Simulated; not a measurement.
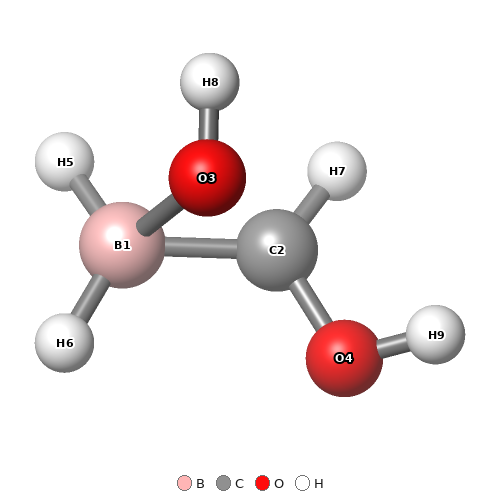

The system is CH₅BO₂ (SMILES BC(O)O) with the probe H; the picture shows it without the atoms that are moved over the map. The probe is moved over the molecule's main plane. The first coordinate is: x of the probe's H atom; the second: y of the probe's H atom. Nothing is relaxed (molecule and probe rigid). The grid has 17 × 15 points. At 22 points there is no value (left out of the scan, as a rule where atoms come close). Energies are in eV, from molecule and probe far apart, each relaxed in its own basis (no counterpoise correction). Energies and slopes of some neighbouring points disagree (a jump in structure or state, or too coarse a mesh). The calculation used an electronic-structure code, UKS PBE-D4/def2-SVP.

Range: x of the probe's H atom from −4.72 to 4.72 Å; y of the probe's H atom from −4.13 to 4.13 Å.

Q: What will the energy surface look like?

A: The lowest grid point is at x of the probe's H atom = 1.77 Å, y of the probe's H atom = 2.95 Å [nearest 1 H at 2.24 Å], −0.031 eV from molecule and probe far apart, each relaxed in its own basis (no counterpoise correction). The highest grid point, x of the probe's H atom = 0.00 Å, y of the probe's H atom = 0.59 Å [nearest 1 O at 0.90 Å], lies 6.51 eV above the lowest.

```csv
"y of the probe's H atom ↓, x of the probe's H atom →",−4.13,−2.95,−1.77,−0.59,0.59,1.77,2.95,4.13
4.13,0.00,−0.01,−0.02,−0.02,−0.02,−0.01,−0.01,0.00
3.54,−0.01,−0.02,−0.02,−0.02,−0.03,−0.02,−0.02,−0.01
2.95,−0.01,−0.02,0.03,0.06,−0.02,−0.03,−0.03,−0.01
2.36,−0.02,−0.01,0.30,0.54,0.10,0.01,−0.03,−0.02
1.77,−0.02,0.04,1.45,2.47,0.69,0.45,0.04,−0.02
1.18,−0.02,0.10,3.71,–,2.72,5.64,0.42,−0.02
0.59,−0.02,0.14,3.54,–,6.31,–,1.04,−0.01
0.00,−0.01,0.13,2.67,–,–,–,0.94,−0.01
−0.59,0.00,0.18,–,–,–,–,0.45,−0.02
−1.18,0.00,0.29,6.01,–,1.71,1.49,0.13,−0.02
−1.77,0.00,0.23,1.79,1.12,0.42,0.29,0.01,−0.02
−2.36,−0.01,0.09,0.39,0.06,0.07,0.02,−0.02,−0.01
−2.95,−0.01,0.02,0.09,0.02,−0.01,−0.02,−0.02,−0.01
−3.54,−0.01,−0.01,0.01,−0.01,−0.02,−0.02,−0.01,0.00
−4.13,−0.01,−0.01,−0.01,−0.01,−0.01,−0.01,−0.01,0.00
```

The table holds every second grid line.

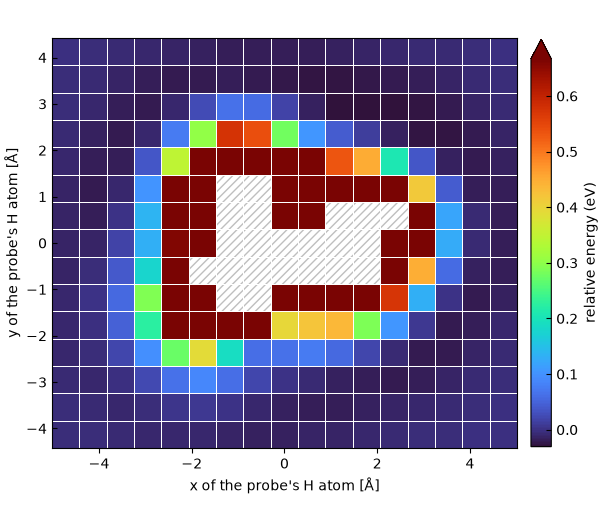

Drawn: one coloured cell a grid point, one colour for all values above the top of the scale, hatched blanks where no value was computed.

Time for the 233 points that were run: 9.7 min on 1 thread of Intel(R) Xeon(R) 6975P-C (Granite Rapids), with other jobs on the host.
